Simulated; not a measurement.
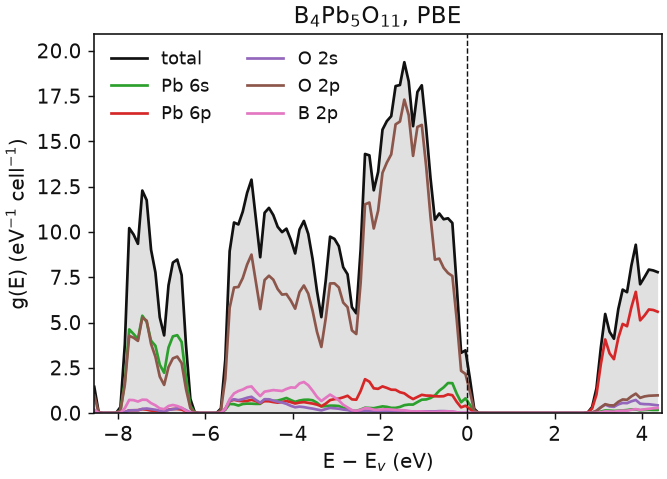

Density of states. Energies are counted from the top of the valence band. The partial curves are projected on Löwdin-orthogonalised atomic shells.

System: B₄Pb₅O₁₁ (amorphous cell), 20 atoms in the cell.

```
Pb O B
1.0
     7.66649   -0.02064   -0.98609
    -0.03809    6.92363   -0.14734
    -1.03131   -0.17649    6.74628
Pb O B
5 11 4
Direct
  0.43523 0.09545 0.15899
  0.47481 0.60310 0.42106
  0.17876 0.46744 0.87242
  0.72764 0.47872 0.97224
  0.01598 0.90445 0.49364
  0.27713 0.30845 0.30796
  0.13268 0.81554 0.89371
  0.76129 0.09032 0.81071
  0.90023 0.87929 0.06501
  0.67970 0.06938 0.44232
  0.24444 0.52134 0.57186
  0.13316 0.20192 0.56925
  0.20180 0.85422 0.26237
  0.47136 0.42052 0.04363
  0.64104 0.76297 0.80105
  0.64465 0.36360 0.63632
  0.08387 0.85070 0.07007
  0.68859 0.17285 0.61904
  0.76251 0.90518 0.88121
  0.21411 0.33367 0.47730
```

Level of theory: DFT PBE, scalar-relativistic, plane waves, PAW, no spin polarisation, 3×3×4 k mesh, 420 eV cutoff, Gaussian smearing of 0.02 eV.

Metal or insulator, going by the density of states?

Answer. There is a gap; over the k points computed it is 2.91 eV.

Where is the tallest peak in the window, and which states make it?

Answer. The tallest peak in the window is at −1.4 eV; by projected weight it is O 2p almost alone.

What is the character of the states on either side of the gap?

Answer. By projected weight, the top eV of the valence band is O 2p (80 %); the bottom eV of the conduction band is Pb 6p (75 %).

How wide is the upper valence band?

Answer. The upper group of valence states starts about 5.6 eV under the valence-band top, with a gap beneath it; it holds about 62 electrons a cell.

Spin-orbit coupling is left out, which matters for Pb.

Cost: the PBE single point behind this (20 atoms in its input) took 82 s (wall time) on 2 threads of Arm Neoverse V1, with a peak memory of 0.83 GiB. Command: `dft run input.yaml --threads 2 --pin off --max-ram 5120MiB --backend cpu --events-out ev --progress --plain --runs-dir out`. The host was shared, and the program was a development build.
